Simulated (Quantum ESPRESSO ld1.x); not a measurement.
## Fm: atomic calculation

- system: Fm, configuration typed as [Rn] 5f12 7s2.
- method: radial all-electron Kohn-Sham run of Quantum ESPRESSO ld1.x with rel=0, dft='PBESOL' as typed

### Input file
```
 &input
    zed=100.0,
    iswitch=1,
    rel=0,
    dft='PBESOL',
    config='[Rn] 5f12 7s2',
    rmax=1000.0,
    prefix='ld1',
    max_out_wfc=37,
    file_charge='ld1.rho',
 /
```

Command:
```bash
OMP_NUM_THREADS=1 ld1.x < ld1.in > ld1.out
```

### Log
```
     Program LD1 v.7.5 starts

     --------------------------- All-electron run ----------------------------

     atomic number is100.00
     dft =PBESOL   lsd =0 sic =0 latt =0  beta=0.20 tr2=1.0E-14
     Exchange-correlation= PBESOL
                           (   1   4  10   8   0   0   0)
     mesh =2315 r(mesh) = 999.07496 a.u. xmin = -7.00 dx = 0.00800
     1 Ry =  13.60569312 eV

     n l     nl                  e(Ry)          e(Ha)          e(eV)
     1 0     1S 1( 2.00)     -8777.3238     -4388.6619   -119421.5736
     2 0     2S 1( 2.00)     -1547.9790      -773.9895    -21061.3277
     2 1     2P 1( 6.00)     -1502.0793      -751.0397    -20436.8304
     3 0     3S 1( 2.00)      -400.3915      -200.1957     -5447.6034
     3 1     3P 1( 6.00)      -377.4876      -188.7438     -5135.9811
     4 0     4S 1( 2.00)      -104.9364       -52.4682     -1427.7327
     4 1     4P 1( 6.00)       -94.0410       -47.0205     -1279.4930
     3 2     3D 1(10.00)      -334.6473      -167.3237     -4553.1088
     5 0     5S 1( 2.00)       -22.6832       -11.3416      -308.6212
     5 1     5P 1( 6.00)       -18.2366        -9.1183      -248.1220
     4 2     4D 1(10.00)       -73.6261       -36.8131     -1001.7344
     6 0     6S 1( 2.00)        -2.8875        -1.4438       -39.2865
     5 2     5D 1(10.00)       -10.3356        -5.1678      -140.6228
     4 3     4F 1(14.00)       -45.0694       -22.5347      -613.2007
     6 1     6P 1( 6.00)        -1.6969        -0.8484       -23.0874
     5 3     5F 1(12.00)        -1.0315        -0.5158       -14.0349
     7 0     7S 1( 2.00)        -0.2464        -0.1232        -3.3529

     final scf error:  5.2E-15 reached in  34 iterations

     Etot =  -62563.870451 Ry,  -31281.935225 Ha, -851224.821940 eV

     Ekin =   62551.192174 Ry,   31275.596087 Ha,  851052.325196 eV
     Encl = -148503.407792 Ry,  -74251.703896 Ha,-2020491.794132 eV
     Eh   =   24376.568161 Ry,   12188.284080 Ha,  331660.105785 eV
     Exc  =    -988.222994 Ry,    -494.111497 Ha,  -13445.458788 eV

     normalization and overlap integrals

     s(1S/1S) =  1.000000  <r> =   0.0151  <r2> =    0.0003  r(max) =   0.0100
     s(1S/2S) = -0.000000
     s(1S/3S) =  0.000000
     s(1S/4S) = -0.000000
     s(1S/5S) = -0.000000
     s(1S/6S) = -0.000000
     s(1S/7S) = -0.000000
     s(2S/2S) =  1.000000  <r> =   0.0631  <r2> =    0.0047  r(max) =   0.0541
     s(2S/3S) = -0.000000
     s(2S/4S) =  0.000000
     s(2S/5S) = -0.000000
     s(2S/6S) = -0.000000
     s(2S/7S) =  0.000000
     s(2P/2P) =  1.000000  <r> =   0.0531  <r2> =    0.0034  r(max) =   0.0419
     s(2P/3P) =  0.000000
     s(2P/4P) =  0.000000
     s(2P/5P) = -0.000000
     s(2P/6P) = -0.000000
     s(3S/3S) =  1.000000  <r> =   0.1560  <r2> =    0.0277  r(max) =   0.1459
     s(3S/4S) =  0.000000
     s(3S/5S) =  0.000000
     s(3S/6S) =  0.000000
     s(3S/7S) =  0.000000
     s(3P/3P) =  1.000000  <r> =   0.1476  <r2> =    0.0252  r(max) =   0.1357
     s(3P/4P) = -0.000000
     s(3P/5P) = -0.000000
     s(3P/6P) = -0.000000
     s(4S/4S) =  1.000000  <r> =   0.3280  <r2> =    0.1209  r(max) =   0.3144
     s(4S/5S) =  0.000000
     s(4S/6S) =  0.000000
     s(4S/7S) =  0.000000
     s(4P/4P) =  1.000000  <r> =   0.3260  <r2> =    0.1202  r(max) =   0.3094
     s(4P/5P) = -0.000000
     s(4P/6P) = -0.000000
     s(3D/3D) =  1.000000  <r> =   0.1274  <r2> =    0.0189  r(max) =   0.1059
     s(3D/4D) =  0.000000
     s(3D/5D) = -0.000000
     s(5S/5S) =  1.000000  <r> =   0.6621  <r2> =    0.4894  r(max) =   0.6305
     s(5S/6S) =  0.000000
     s(5S/7S) =  0.000000
     s(5P/5P) =  1.000000  <r> =   0.6853  <r2> =    0.5266  r(max) =   0.6459
     s(5P/6P) = -0.000000
     s(4D/4D) =  1.000000  <r> =   0.3192  <r2> =    0.1168  r(max) =   0.2973
     s(4D/5D) = -0.000000
     s(6S/6S) =  1.000000  <r> =   1.5219  <r2> =    2.5919  r(max) =   1.3700
     s(6S/7S) =  0.000000
     s(5D/5D) =  1.000000  <r> =   0.7474  <r2> =    0.6338  r(max) =   0.6831
     s(4F/4F) =  1.000000  <r> =   0.3004  <r2> =    0.1044  r(max) =   0.2473
     s(4F/5F) =  0.000000
     s(6P/6P) =  1.000000  <r> =   1.7290  <r2> =    3.3786  r(max) =   1.5081
     s(5F/5F) =  1.000000  <r> =   1.0247  <r2> =    1.2755  r(max) =   0.7952
     s(7S/7S) =  1.000000  <r> =   4.6060  <r2> =   23.9689  r(max) =   3.9703

     ------------------------ End of All-electron run ------------------------
```

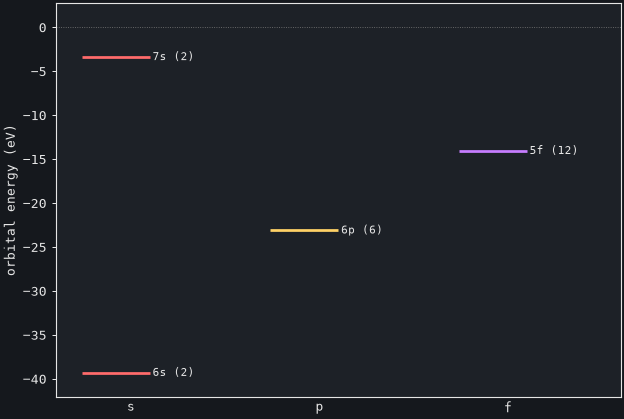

**Figure 1.** The outer levels are drawn by angular momentum (occupations in brackets). They are the filled levels of this odd run. The highest occupied level is 7s at −3.35 eV. From the top down the occupied levels run 7s (−3.35 eV), 5f (−14.0 eV), 6p (−23.1 eV), 6s (−39.3 eV). The open 5f shell lies under a filled one.

### What the run reported

- outcome: converged
- total energy: −31281.9352 hartree
- kinetic energy: 31275.5961 hartree
- electron–nucleus energy: −74251.7039 hartree
- Hartree energy: 12188.2841 hartree
- exchange–correlation energy: −494.111497 hartree
- SCF iterations: 34
- hardware: 1 CPU thread, shared host
- wall time: 1 s

### What is odd here

One thing in this input was made odd on purpose: rmax very large. The program ran to the end, and its total energy equals that of the same run with the usual input (−31281.93523 hartree) within 10⁻⁵ hartree, so the oddity leaves no trace in it. Relativity is left out, which matters for an atom this heavy.

Hardware used for the timed run behind this: one thread of Intel Xeon at 2.6 GHz. The machine was shared with other jobs. The version of Quantum ESPRESSO was 7.5.
